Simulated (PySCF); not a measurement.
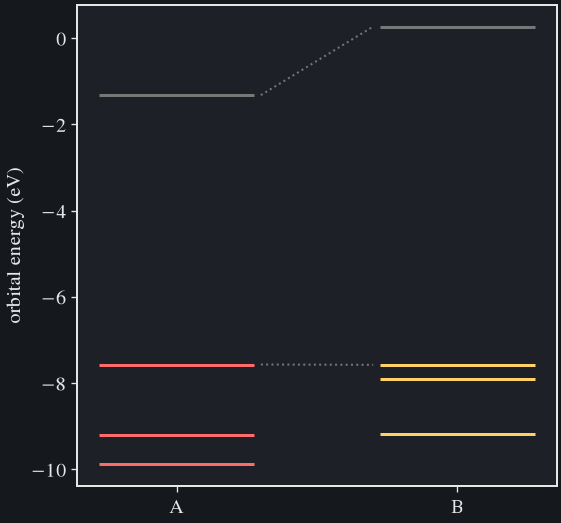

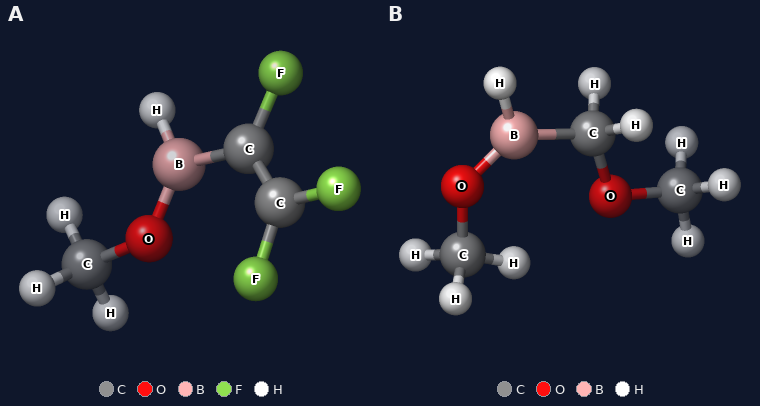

Related molecules: A is C₃H₄BF₃O, SMILES COBC(F)=C(F)F; B is C₃H₉BO₂, SMILES COBCOC. Frontier orbital energies, PBE0/def2-SVPD in PySCF 2.14.0, at a GFN2-xTB geometry (no frequency check); drawn are at most three filled levels and, in grey, the LUMO with any level within 0.03 eV of it; dotted lines join the HOMOs and the LUMOs.

What does the change do to the frontier levels?

Answer. From A to B the HOMO hardly moves and the LUMO rises by 1.59 eV, so the separation goes from 6.25 to 7.85 eV.

Caveats, for all or some of the runs: empty levels above zero depend strongly on the basis; one conformer of a flexible molecule; the tight-binding geometry is rougher than a DFT one and adds to the error.

Timing: of two timed runs behind this (TDDFT PBE0/def2-SVPD; inputs of 12 to 15 atoms), the shorter needed 48 s of wall time and the longer 64 s, on one thread of Arm Neoverse N1. The hosts were shared, so the times are rough.
